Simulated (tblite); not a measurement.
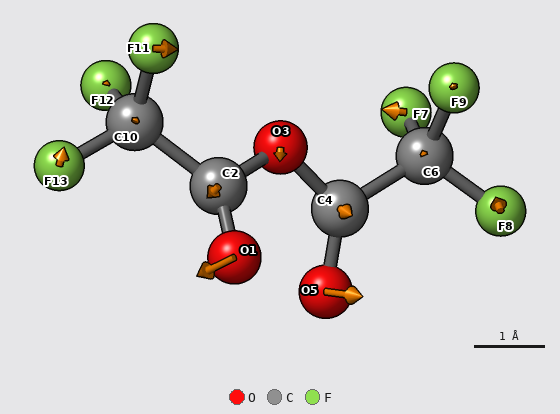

A relaxation of C₄O₃F₆. The starting structure is drawn; orange arrows show the displacements, at their true length. The two geometries are superimposed by the best rigid fit.

A ball-and-stick model, seen at a tilt.

These are results of GFN2-xTB geometry optimisation, gas phase (tblite), not measurements. 

> Which element moves most?

Oxygen: up to 0.76 Å, against 0.40 Å for fluorine.

> Describe the change and its energy.

After 54 geometry steps the energy has fallen by 42.7 kJ/mol. The atom that moves furthest after the best rigid fit is O1 (0.76 Å). Largest moves by element: O 0.76 Å, F 0.40 Å, C 0.31 Å. Among the contacts that change: O1–C2 1.232 → 1.178 Å, C2–C10 1.523 → 1.562 Å, C4–O5 1.217 → 1.178 Å, C6–F7 1.367 → 1.333 Å. Among the angles between lasting bonds that change: C2–O3–C4 115.4° → 122.3°, O1–C2–O3 123.7° → 127.7°, C4–C6–F8 114.0° → 110.8°. Among other motions, groups turn about C2–O3 by about 25°, O3–C4 by about 20°, C2–C10 by about 20°.

The GFN2-xTB geometry optimisation behind this (13 atoms in its input) took 0.36 s (wall time) on 2 threads of Intel Xeon Platinum 8488C, with a peak memory of 0.18 GiB. The host was shared with other jobs.
